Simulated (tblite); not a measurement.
## Geometry relaxation of Ge₂₄H₃₀ (part 1 of 2)

System: Ge₂₄H₃₀.
Method: GFN2-xTB geometry optimisation, gas phase (tblite 0.8.0).

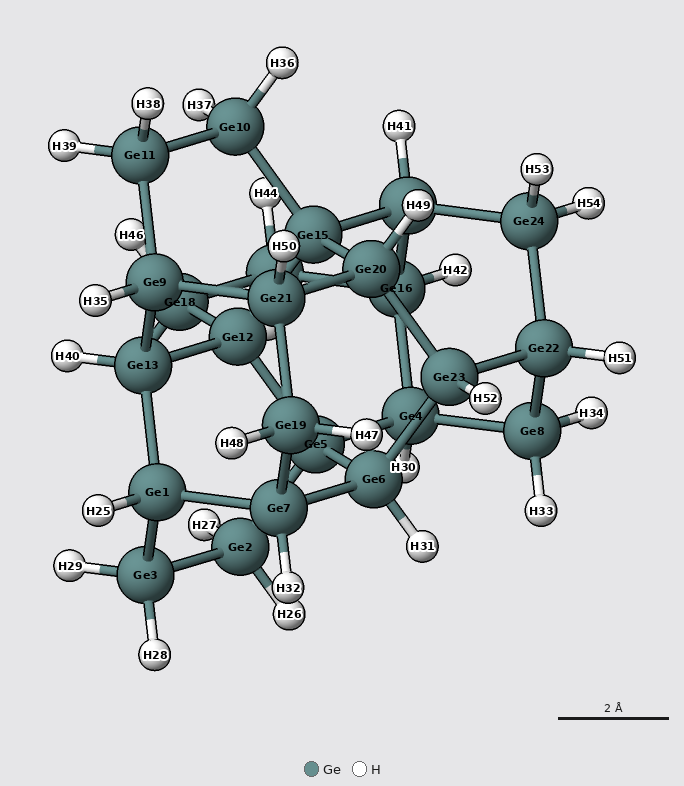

**Figure 1.** The input geometry (ball-and-stick view, seen at a tilt; atoms are numbered from 1 in the order of the input). Sticks mark near contacts.

## Summary

```csv
quantity,value
outcome,converged
total energy,−1685.1281 eV
HOMO,−9.87 eV
LUMO,−6.50 eV
point group,Cs
dipole moment,0.27 D
hardware,"4 CPU threads, shared host"
wall time,24 s (CPU time 29 s)
peak memory,0.16 GiB
```

## Input
```
{"job": {"kind": "relax", "xc": "GFN2-xTB", "basis": "xTB"}, "charge": 0, "multiplicity": 1}
Ge    -1.995500    -0.301200    -3.555600
Ge    -4.004000    -1.451800    -0.294200
Ge    -3.995600    -1.456700    -2.736300
Ge    -2.001100    -0.295000     2.973100
Ge    -2.001400    -0.300600     0.532700
Ge    -2.003700     2.009900    -0.289900
Ge    -2.000300     2.012100    -2.740600
Ge    -1.997000     2.013100     3.797500
Ge     2.003100    -0.301500    -3.554400
Ge     3.998000    -1.455200    -0.285700
Ge     3.998700    -1.455600    -2.739400
Ge    -0.002500    -1.456400    -0.287300
Ge    -0.003400    -1.453700    -2.732300
Ge     2.002600    -0.300000     2.976600
Ge     1.998200    -0.294300     0.529500
Ge    -0.001900    -1.453800     3.802300
Ge     0.000400    -3.762300     2.980200
Ge    -0.001100    -3.767600     0.528300
Ge    -0.000600     3.167200    -3.551500
Ge     2.003200     2.011300    -0.284600
Ge     1.998100     2.014200    -2.735800
Ge    -0.000900     3.166900     2.979100
Ge     0.003400     3.170000     0.535900
Ge     1.996200     2.006100     3.794500
H     -1.999900    -0.296800    -5.083100
H     -5.256100    -0.734000     0.225200
H     -4.000100    -2.894600     0.222000
H     -5.250600    -0.732500    -3.246100
H     -4.000200    -2.896500    -3.249300
H     -3.248500    -1.020300     3.492700
H     -3.246000     2.732300     0.221600
H     -3.251500     2.733000    -3.247100
H     -3.250600     2.731800     3.284100
H     -1.998300     2.009100     5.329700
H      2.001600    -0.297600    -5.087300
H      5.250500    -0.730900     0.219800
H      4.000000    -2.896800     0.218600
H      5.250900    -0.730600    -3.249900
H      4.001900    -2.900800    -3.247400
H     -0.004800    -2.893500    -3.246100
H      3.249500    -1.023000     3.493100
H      0.005900    -1.460000     5.329700
H     -1.244300    -4.484500     3.485700
H      1.251800    -4.486000     3.487500
H     -1.252900    -4.483800     0.021700
H      1.247300    -4.483900     0.015900
H      0.002400     4.608000    -3.044600
H     -0.000300     3.168000    -5.081700
H      3.251200     2.732100     0.222900
H      3.251500     2.732400    -3.245300
H     -0.000900     4.600600     3.492400
H      0.006600     4.609200     0.019000
H      3.249200     2.731300     3.286100
H      1.997000     2.008800     5.323000
```

The first line tells a small driver script what to run in tblite; the rest is the geometry in Å.

Run as:
```bash
OMP_NUM_THREADS=4 python <driver script> task.json out
```

## What the program printed
```
step      E/eV     max force
  0   -1684.68274    0.676
  1   -1684.76977    0.499
  2   -1684.94479    0.287
  3   -1684.97001    0.251
  4   -1685.02722    0.206
  5   -1685.03413    0.172
  6   -1685.06668    0.139
  7   -1685.07098    0.115
  8   -1685.07698    0.118
  9   -1685.08113    0.115
 10   -1685.08755    0.137
 11   -1685.09434    0.145
 12   -1685.10321    0.160
 13   -1685.11132    0.140
 14   -1685.11670    0.101
 15   -1685.11931    0.064
 16   -1685.12074    0.055
 17   -1685.12169    0.034
 18   -1685.12238    0.036
 19   -1685.12300    0.043
 20   -1685.12372    0.063
 21   -1685.12451    0.059
 22   -1685.12524    0.049
 23   -1685.12586    0.044
 24   -1685.12648    0.041
 25   -1685.12712    0.048
 26   -1685.12762    0.035
 27   -1685.12789    0.026
 28   -1685.12802    0.023
 29   -1685.12813    0.016
```

## Trajectory as extended XYZ (Å, eV, eV/Å), 9 of the 24 frames kept, from step=0 to step=29
```
54
Properties=species:S:1:pos:R:3:forces:R:3 step=0 energy=-1684.68274
Ge   -1.9955   -0.3012   -3.5556   -0.3940  -0.1460   0.2580
Ge   -4.0040   -1.4518   -0.2942    0.1890   0.1240  -0.4570
Ge   -3.9956   -1.4567   -2.7363    0.2150   0.2320   0.2270
Ge   -2.0011   -0.2950    2.9731    0.2340   0.3170   0.3890
Ge   -2.0014   -0.3006    0.5327   -0.5750  -0.1180   0.1080
Ge   -2.0037    2.0099   -0.2899    0.2810   0.1210  -0.2580
Ge   -2.0003    2.0121   -2.7406    0.2810   0.0160  -0.1520
Ge   -1.9970    2.0131    3.7975    0.2610  -0.1660  -0.2060
Ge    2.0031   -0.3015   -3.5544    0.2920  -0.1470   0.2160
Ge    3.9980   -1.4552   -0.2857   -0.1790   0.1870  -0.6030
Ge    3.9987   -1.4556   -2.7394   -0.2130   0.1620   0.3310
Ge   -0.0025   -1.4564   -0.2873    0.0150  -0.4740  -0.1110
Ge   -0.0034   -1.4537   -2.7323    0.0720   0.3990  -0.3680
Ge    2.0026   -0.3000    2.9766   -0.2760   0.3030   0.3100
Ge    1.9982   -0.2943    0.5295    0.5510  -0.1880   0.1880
Ge   -0.0019   -1.4538    3.8023    0.0180  -0.3470  -0.2850
Ge    0.0004   -3.7623    2.9802    0.0630   0.3620  -0.3200
Ge   -0.0011   -3.7676    0.5283   -0.0050   0.2540   0.6260
Ge   -0.0006    3.1672   -3.5515    0.0010  -0.3380   0.1970
Ge    2.0032    2.0113   -0.2846   -0.2060   0.1640  -0.2940
Ge    1.9981    2.0142   -2.7358   -0.2590  -0.0060  -0.1740
Ge   -0.0009    3.1669    2.9791    0.0200  -0.2910   0.1240
Ge    0.0034    3.1700    0.5359   -0.0510  -0.1010   0.2420
Ge    1.9962    2.0061    3.7945   -0.2620  -0.1150  -0.2250
H    -1.9999   -0.2968   -5.0831    0.0310   0.0070  -0.0910
H    -5.2561   -0.7340    0.2252    0.1240  -0.2730   0.0610
H    -4.0001   -2.8946    0.2220   -0.1790   0.1910   0.0840
H    -5.2506   -0.7325   -3.2461    0.1050  -0.3000  -0.0330
H    -4.0002   -2.8965   -3.2493   -0.2040   0.1500  -0.0570
H    -3.2485   -1.0203    3.4927   -0.0200  -0.0280  -0.0240
H    -3.2460    2.7323    0.2216   -0.0980   0.0340   0.0740
H    -3.2515    2.7330   -3.2471   -0.0540   0.0100  -0.0360
H    -3.2506    2.7318    3.2841    0.0630  -0.0250   0.2770
H    -1.9983    2.0091    5.3297   -0.2060   0.1200  -0.1680
H     2.0016   -0.2976   -5.0873   -0.0310   0.0110  -0.0370
H     5.2505   -0.7309    0.2198   -0.1130  -0.2770   0.0840
H     4.0000   -2.8968    0.2186    0.1790   0.1480   0.1160
H     5.2509   -0.7306   -3.2499   -0.0880  -0.2970  -0.0400
H     4.0019   -2.9008   -3.2474    0.2050   0.1900  -0.0600
H    -0.0048   -2.8935   -3.2461   -0.0050  -0.0770   0.0100
H     3.2495   -1.0230    3.4931    0.0420  -0.0360  -0.0140
H     0.0059   -1.4600    5.3297   -0.0070   0.0240   0.1050
H    -1.2443   -4.4845    3.4857    0.2110  -0.1200   0.0680
H     1.2518   -4.4860    3.4875   -0.2760  -0.0800   0.0410
H    -1.2529   -4.4838    0.0217    0.2440  -0.0600  -0.1140
H     1.2473   -4.4839    0.0159   -0.2370  -0.0660  -0.1140
H     0.0024    4.6080   -3.0446   -0.0040   0.0050  -0.2480
H    -0.0003    3.1680   -5.0817    0.0020   0.2250   0.1610
H     3.2512    2.7321    0.2229    0.0720   0.0160   0.0680
H     3.2515    2.7324   -3.2453    0.0400   0.0100  -0.0270
H    -0.0009    4.6006    3.4924    0.0030   0.1300   0.0660
H     0.0066    4.6092    0.0190    0.0010   0.0800  -0.0610
H     3.2492    2.7313    3.2861   -0.0730  -0.0340   0.2720
H     1.9970    2.0088    5.3230    0.2030   0.1160  -0.1250
54
Properties=species:S:1:pos:R:3:forces:R:3 step=3 energy=-1684.97001
Ge   -2.0286   -0.3104   -3.5395    0.0230   0.0900  -0.1380
Ge   -3.9922   -1.4440   -0.3299   -0.0820  -0.0570   0.0800
Ge   -3.9815   -1.4425   -2.7213   -0.1080  -0.1260  -0.1010
Ge   -1.9828   -0.2733    3.0064   -0.0150  -0.1440   0.0040
Ge   -2.0464   -0.3092    0.5450    0.1220   0.0500   0.0930
Ge   -1.9829    2.0200   -0.3115   -0.0570  -0.0290   0.0020
Ge   -1.9809    2.0124   -2.7567   -0.1120  -0.0450  -0.0810
Ge   -1.9765    2.0035    3.7833   -0.0230   0.1130   0.0770
Ge    2.0294   -0.3109   -3.5408    0.0320   0.0830  -0.1150
Ge    3.9872   -1.4437   -0.3315    0.0890  -0.0900   0.1480
Ge    3.9845   -1.4454   -2.7178    0.0920  -0.0810  -0.1740
Ge   -0.0014   -1.4917   -0.2975   -0.0030   0.1580  -0.0350
Ge    0.0020   -1.4227   -2.7664   -0.0250  -0.0370  -0.0690
Ge    1.9818   -0.2792    3.0047    0.0390  -0.1280   0.0380
Ge    2.0417   -0.3084    0.5470   -0.1030   0.0580   0.0520
Ge   -0.0006   -1.4817    3.7844   -0.0050   0.0480   0.1490
Ge    0.0039   -3.7387    2.9601   -0.0400  -0.1700   0.1800
Ge   -0.0012   -3.7510    0.5751    0.0050  -0.0850  -0.1750
Ge   -0.0003    3.1431   -3.5379    0.0060   0.1020  -0.0760
Ge    1.9870    2.0237   -0.3092    0.0150  -0.0590   0.0080
Ge    1.9802    2.0122   -2.7541    0.1050  -0.0530  -0.0890
Ge    0.0005    3.1488    2.9922   -0.0100   0.1660   0.0630
Ge   -0.0004    3.1657    0.5580    0.0170   0.0910   0.0490
Ge    1.9757    2.0001    3.7794    0.0270   0.0940   0.0970
H    -1.9981   -0.2966   -5.0857   -0.0340  -0.0110   0.1150
H    -5.2419   -0.7630    0.2292    0.0770  -0.1800  -0.0250
H    -4.0181   -2.8717    0.2281   -0.1040   0.1780  -0.0230
H    -5.2395   -0.7628   -3.2491    0.0380  -0.1500  -0.0240
H    -4.0205   -2.8767   -3.2532   -0.1060   0.1740   0.0030
H    -3.2467   -1.0200    3.4904    0.0880   0.0740   0.0100
H    -3.2502    2.7333    0.2261    0.1120  -0.0430  -0.0520
H    -3.2528    2.7326   -3.2498    0.0820  -0.0230  -0.0070
H    -3.2414    2.7275    3.3129    0.0980  -0.0550   0.1690
H    -2.0191    2.0213    5.3106   -0.1160   0.0780  -0.1150
H     1.9996   -0.2970   -5.0859    0.0280  -0.0100   0.1040
H     5.2372   -0.7603    0.2258   -0.0800  -0.1850  -0.0240
H     4.0180   -2.8758    0.2267    0.1020   0.2190  -0.0380
H     5.2403   -0.7612   -3.2528   -0.0610  -0.1680  -0.0040
H     4.0222   -2.8780   -3.2517    0.1080   0.1650   0.0000
H    -0.0051   -2.8953   -3.2443    0.0050   0.1280   0.0110
H     3.2488   -1.0230    3.4912   -0.1060   0.0840   0.0000
H     0.0052   -1.4587    5.3331   -0.0030  -0.0310  -0.1270
H    -1.2184   -4.4933    3.4902    0.2090   0.0050  -0.0090
H     1.2221   -4.4923    3.4903   -0.1740  -0.0130   0.0030
H    -1.2244   -4.4879    0.0135    0.2240   0.0020   0.0340
H     1.2193   -4.4885    0.0078   -0.2260   0.0030   0.0360
H     0.0019    4.6039   -3.0708   -0.0030  -0.1140  -0.1650
H    -0.0001    3.1908   -5.0635    0.0020   0.1330   0.1090
H     3.2542    2.7323    0.2273   -0.0920  -0.0320  -0.0450
H     3.2517    2.7321   -3.2473   -0.0790  -0.0220  -0.0110
H    -0.0006    4.6066    3.4975    0.0020  -0.1100   0.0120
H     0.0064    4.6130    0.0151   -0.0080  -0.0700   0.0380
H     3.2396    2.7264    3.3140   -0.0880  -0.0490   0.1580
H     2.0175    2.0207    5.3074    0.1120   0.0750  -0.1200
54
Properties=species:S:1:pos:R:3:forces:R:3 step=6 energy=-1685.06668
Ge   -2.0340   -0.3021   -3.5509   -0.0570  -0.0580   0.0420
Ge   -3.9829   -1.4395   -0.3313    0.0280   0.0370   0.0460
Ge   -3.9853   -1.4463   -2.7247   -0.0250  -0.0090  -0.0440
Ge   -1.9714   -0.2839    3.0145    0.0250   0.0740   0.0640
Ge   -2.0287   -0.3019    0.5616   -0.0770  -0.0120  -0.0080
Ge   -1.9782    2.0105   -0.3169    0.1010   0.0260  -0.0380
Ge   -1.9885    2.0038   -2.7701    0.0480   0.0400   0.0340
Ge   -1.9640    2.0083    3.7859   -0.0190  -0.0330   0.0410
Ge    2.0385   -0.3032   -3.5507    0.0050  -0.0590   0.0270
Ge    3.9796   -1.4406   -0.3304   -0.0230   0.0560   0.0130
Ge    3.9857   -1.4468   -2.7253    0.0480  -0.0320  -0.0180
Ge   -0.0018   -1.4620   -0.3088    0.0050  -0.0640  -0.0490
Ge   -0.0003   -1.4071   -2.7816    0.0210   0.0840  -0.0170
Ge    1.9723   -0.2869    3.0151   -0.0440   0.0690   0.0300
Ge    2.0269   -0.3012    0.5594    0.0640  -0.0300   0.0260
Ge   -0.0005   -1.4861    3.7975    0.0070  -0.0750  -0.0610
Ge    0.0013   -3.7432    2.9660    0.0140  -0.0460   0.0030
Ge   -0.0008   -3.7341    0.5696    0.0000   0.0770  -0.0160
Ge    0.0005    3.1386   -3.5411    0.0000  -0.0440  -0.0460
Ge    1.9787    2.0102   -0.3142   -0.0660   0.0460  -0.0520
Ge    1.9880    2.0019   -2.7685   -0.0430   0.0470   0.0410
Ge    0.0001    3.1678    3.0035    0.0110  -0.0440  -0.0230
Ge    0.0014    3.1700    0.5699   -0.0140  -0.0620  -0.0280
Ge    1.9641    2.0043    3.7846    0.0130  -0.0090   0.0320
H    -2.0082   -0.2986   -5.0772   -0.0230   0.0010  -0.0980
H    -5.2400   -0.8056    0.2301   -0.0300  -0.0110  -0.0040
H    -4.0498   -2.8454    0.2308   -0.0190  -0.0470   0.0090
H    -5.2446   -0.8001   -3.2629   -0.0400  -0.0210  -0.0240
H    -4.0533   -2.8586   -3.2654   -0.0310  -0.0270  -0.0270
H    -3.2342   -1.0072    3.4992   -0.0020   0.0100   0.0310
H    -3.2297    2.7267    0.2150   -0.0150   0.0050  -0.0070
H    -3.2429    2.7329   -3.2582   -0.0230   0.0240  -0.0360
H    -3.2304    2.7225    3.3556   -0.0280   0.0170   0.0090
H    -2.0534    2.0458    5.2984   -0.0230   0.0300   0.0440
H     2.0086   -0.2987   -5.0778    0.0250   0.0010  -0.0890
H     5.2356   -0.8039    0.2283    0.0360  -0.0100   0.0010
H     4.0496   -2.8455    0.2288    0.0190  -0.0650   0.0190
H     5.2441   -0.8005   -3.2642    0.0440  -0.0180  -0.0240
H     4.0551   -2.8596   -3.2650    0.0280  -0.0220  -0.0290
H    -0.0039   -2.8721   -3.2468    0.0010   0.0230  -0.0130
H     3.2345   -1.0089    3.4985    0.0150   0.0040   0.0360
H     0.0040   -1.4667    5.3226   -0.0040  -0.0130   0.1150
H    -1.1865   -4.5119    3.5022   -0.0140  -0.0430   0.0290
H     1.1915   -4.5110    3.5024   -0.0010  -0.0330   0.0220
H    -1.1822   -4.5019    0.0117   -0.0270  -0.0310  -0.0110
H     1.1774   -4.5029    0.0064    0.0280  -0.0320  -0.0090
H     0.0013    4.5926   -3.1123    0.0000   0.0510  -0.0060
H     0.0004    3.2315   -5.0530    0.0010   0.0400  -0.0450
H     3.2341    2.7258    0.2162   -0.0080  -0.0100  -0.0150
H     3.2420    2.7325   -3.2565    0.0210   0.0220  -0.0350
H     0.0000    4.6017    3.5115    0.0010   0.1140   0.0800
H     0.0045    4.6057    0.0224   -0.0010   0.0170   0.0060
H     3.2294    2.7218    3.3547    0.0240   0.0130   0.0120
H     2.0511    2.0444    5.2962    0.0260   0.0300   0.0570
54
Properties=species:S:1:pos:R:3:forces:R:3 step=9 energy=-1685.08113
Ge   -2.0406   -0.3052   -3.5516   -0.0470   0.0140  -0.0670
Ge   -3.9764   -1.4343   -0.3267   -0.0860  -0.0610  -0.0100
Ge   -3.9894   -1.4480   -2.7286   -0.0800  -0.0590   0.0110
Ge   -1.9652   -0.2797    3.0222   -0.0120  -0.0010   0.0440
Ge   -2.0275   -0.2999    0.5655   -0.0270   0.0100   0.0280
Ge   -1.9671    2.0092   -0.3212   -0.0200   0.0270  -0.0060
Ge   -1.9865    2.0054   -2.7702   -0.0150   0.0170  -0.0450
Ge   -1.9623    2.0066    3.7918   -0.0450   0.0740   0.0650
Ge    2.0413   -0.3066   -3.5523    0.0650   0.0130  -0.0570
Ge    3.9741   -1.4342   -0.3283    0.0870  -0.0740   0.0170
Ge    3.9910   -1.4500   -2.7275    0.0660  -0.0420  -0.0140
Ge   -0.0015   -1.4558   -0.3175    0.0020  -0.0270  -0.0160
Ge    0.0006   -1.3938   -2.7863   -0.0100  -0.0070  -0.0520
Ge    1.9651   -0.2820    3.0205    0.0210   0.0020   0.0560
Ge    2.0254   -0.3006    0.5651    0.0270   0.0090   0.0160
Ge    0.0001   -1.4954    3.7973   -0.0010  -0.0490   0.0790
Ge    0.0019   -3.7495    2.9655   -0.0120  -0.1050  -0.0020
Ge   -0.0007   -3.7201    0.5654    0.0010  -0.1020  -0.0330
Ge    0.0006    3.1337   -3.5476    0.0020   0.0840  -0.0630
Ge    1.9695    2.0092   -0.3196    0.0010   0.0180  -0.0070
Ge    1.9866    2.0038   -2.7681    0.0110   0.0160  -0.0510
Ge    0.0009    3.1710    3.0046   -0.0070   0.0560   0.0460
Ge    0.0008    3.1649    0.5691    0.0040   0.0450   0.0070
Ge    1.9622    2.0046    3.7906    0.0450   0.0650   0.0720
H    -2.0147   -0.2992   -5.0858   -0.0150   0.0010  -0.0100
H    -5.2459   -0.8183    0.2303   -0.0090   0.0220  -0.0090
H    -4.0615   -2.8450    0.2328    0.0220  -0.0090  -0.0110
H    -5.2537   -0.8124   -3.2712   -0.0210   0.0040  -0.0100
H    -4.0670   -2.8601   -3.2739   -0.0030  -0.0150  -0.0080
H    -3.2309   -1.0018    3.5066    0.0100   0.0190   0.0170
H    -3.2236    2.7248    0.2096    0.0200  -0.0100  -0.0160
H    -3.2424    2.7361   -3.2653    0.0140   0.0060  -0.0030
H    -3.2318    2.7238    3.3687   -0.0110  -0.0030  -0.0190
H    -2.0664    2.0571    5.3032    0.0060   0.0060   0.0470
H     2.0150   -0.2992   -5.0860    0.0130   0.0010  -0.0140
H     5.2424   -0.8169    0.2295    0.0120   0.0230  -0.0100
H     4.0613   -2.8456    0.2316   -0.0230   0.0010  -0.0150
H     5.2537   -0.8129   -3.2718    0.0220   0.0030  -0.0070
H     4.0685   -2.8608   -3.2741    0.0040  -0.0240  -0.0100
H    -0.0032   -2.8612   -3.2497    0.0030   0.0360   0.0010
H     3.2318   -1.0036    3.5060   -0.0180   0.0240   0.0130
H     0.0032   -1.4711    5.3321   -0.0020  -0.0090   0.0090
H    -1.1815   -4.5246    3.5108   -0.0070  -0.0060   0.0020
H     1.1854   -4.5226    3.5103    0.0180  -0.0130   0.0060
H    -1.1744   -4.5106    0.0100   -0.0190   0.0250   0.0140
H     1.1698   -4.5119    0.0049    0.0190   0.0250   0.0150
H     0.0012    4.5953   -3.1250    0.0000  -0.0140   0.0120
H     0.0006    3.2487   -5.0585    0.0010  -0.0010  -0.0430
H     3.2259    2.7226    0.2101   -0.0080  -0.0030  -0.0120
H     3.2414    2.7356   -3.2639   -0.0120   0.0050  -0.0050
H     0.0004    4.6126    3.5254    0.0010  -0.0080   0.0190
H     0.0037    4.6050    0.0260   -0.0020  -0.0170   0.0070
H     3.2307    2.7228    3.3675    0.0160  -0.0010  -0.0180
H     2.0643    2.0554    5.3024   -0.0040   0.0070   0.0420
```

Hardware: 4 threads of AMD EPYC 7R43. The machine was shared with other jobs.
